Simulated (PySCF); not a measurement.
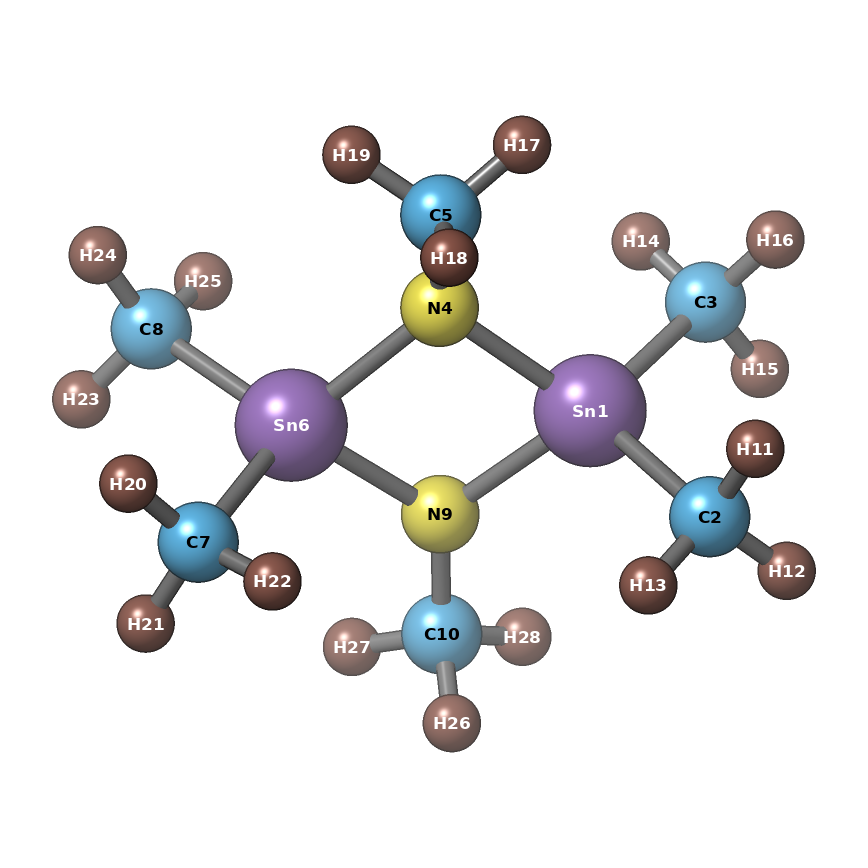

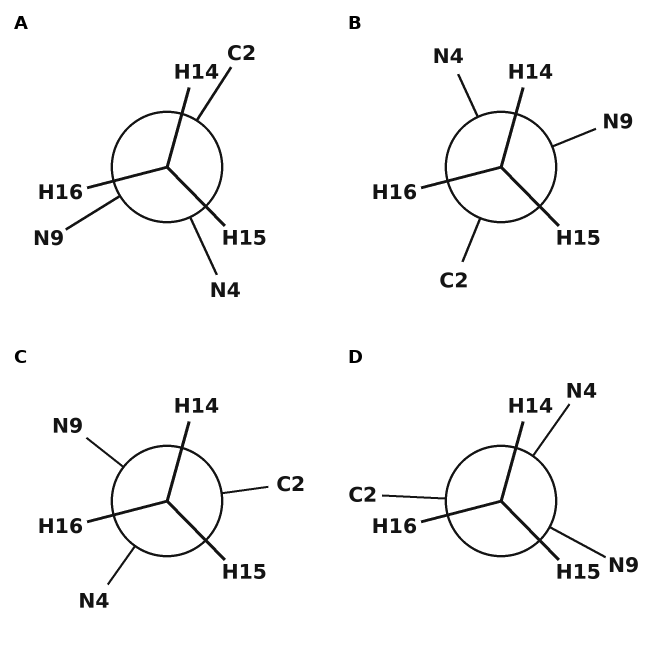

Depth is shown by fading: the farther an atom, the more it takes the colour of the background. Bonds that would overlap in a projection are set slightly apart. The computed structure is the end point of a PBE0-D3(BJ)/def2-SVP optimisation. No frequency run is at hand to confirm it as a minimum.

Q: Which Newman projection shows the view along C3–Sn1, with C3 in front?

A: B. The torsion angle H14–C3–Sn1–N4 is −40°, synclinal (gauche).

Run time: the PBE0-D3(BJ)/def2-SVP geometry optimisation behind this (28 atoms in its input) took 7.2 min on 2 threads of Intel Xeon 6975P-C, with a peak memory of 1.7 GiB. The host was shared, so the time is rough.
